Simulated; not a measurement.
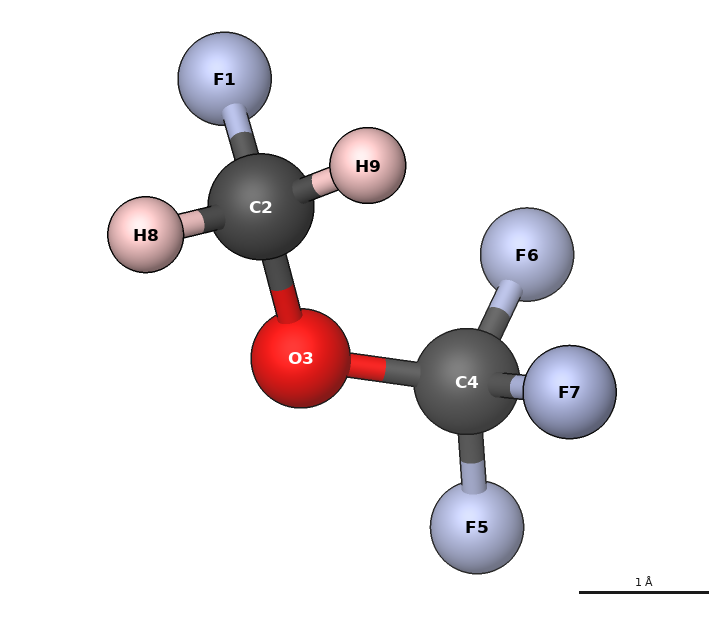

The computed structure is the end point of a PBE0-D4/def2-TZVP optimisation. No frequency run is at hand to confirm it as a minimum.

Estimate the angles F1–C2–O3, F1–C2–H8, F1–C2–H9, O3–C2–H8, O3–C2–H9, C2–O3–C4, O3–C4–F5, O3–C4–F6, O3–C4–F7, F5–C4–F6, F5–C4–F7, F6–C4–F7.

| angle | degrees |
| --- | --- |
| F1–C2–O3 | 110.2 |
| F1–C2–H8 | 108.7 |
| F1–C2–H9 | 108.6 |
| O3–C2–H8 | 106.0 |
| O3–C2–H9 | 111.3 |
| C2–O3–C4 | 116.9 |
| O3–C4–F5 | 107.8 |
| O3–C4–F6 | 112.8 |
| O3–C4–F7 | 111.7 |
| F5–C4–F6 | 109.0 |
| F5–C4–F7 | 108.5 |
| F6–C4–F7 | 107.0 |

Time and hardware: the PBE0-D4/def2-TZVP relaxation behind this took 52 s (wall time) on one NVIDIA H100 GPU, with 2 threads of AMD EPYC 7R13. Shared host and GPU; development build.
